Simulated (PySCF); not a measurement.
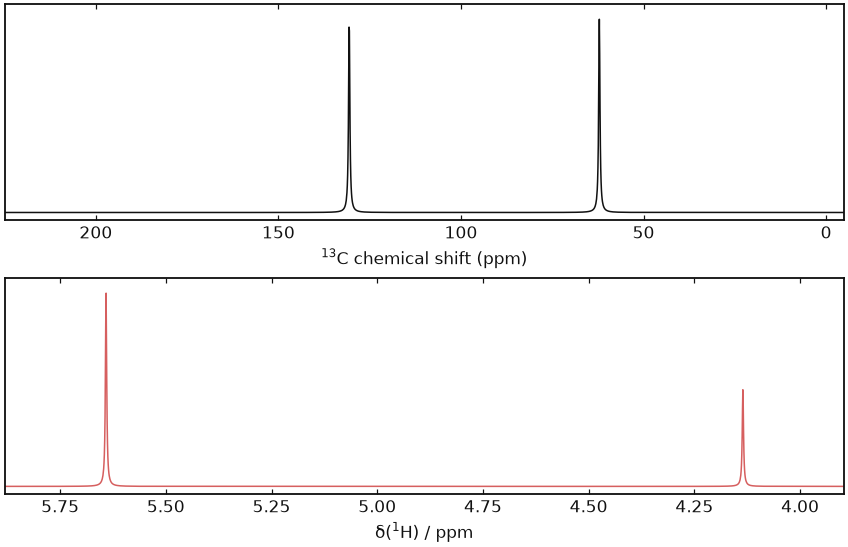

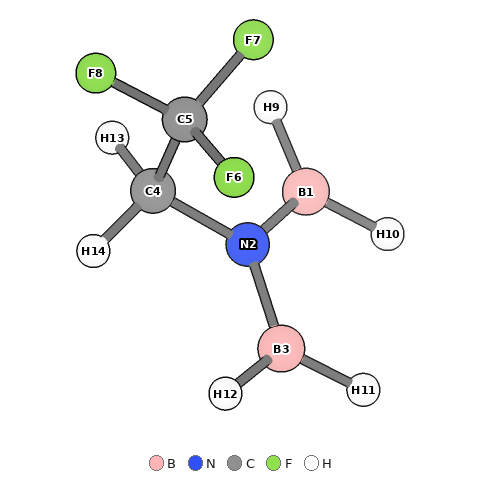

Spectrum and numbered structure of C₂H₆B₂F₃N, SMILES BN(B)CC(F)(F)F. GIAO shifts, PBE0/pcSseg-1 (IEF-PCM acetone) with PySCF, at a PBE0-D3(BJ)/def2-SVP geometry (no frequency check), against TMS for ¹³C and TMS for ¹H computed at the same level. fully decoupled, line heights follow the number of nuclei, widths are arbitrary (no quadrupolar broadening); values of one conformer, averaged over methyl-type rotors and exact or near symmetry; other conformers aren't averaged in.

Question: Which atoms give which ¹³C line?

Answer:
```
δ (ppm)  nuclei  atoms
  130.6       1     C5
   62.1       1     C4
```

Question: Assign the ¹H signals to the numbered atoms.

Answer:
```tsv
δ (ppm)	nuclei	atoms
5.64	4	H9, H10, H11, H12
4.14	2	H13, H14
```

Run time: the PBE0/pcSseg-1 NMR shielding run behind this (14 atoms in its input) needed 37 s (wall time) on one thread of Arm Neoverse N1, with a peak memory of 0.93 GiB. The host was shared with other jobs, which can slow a run.
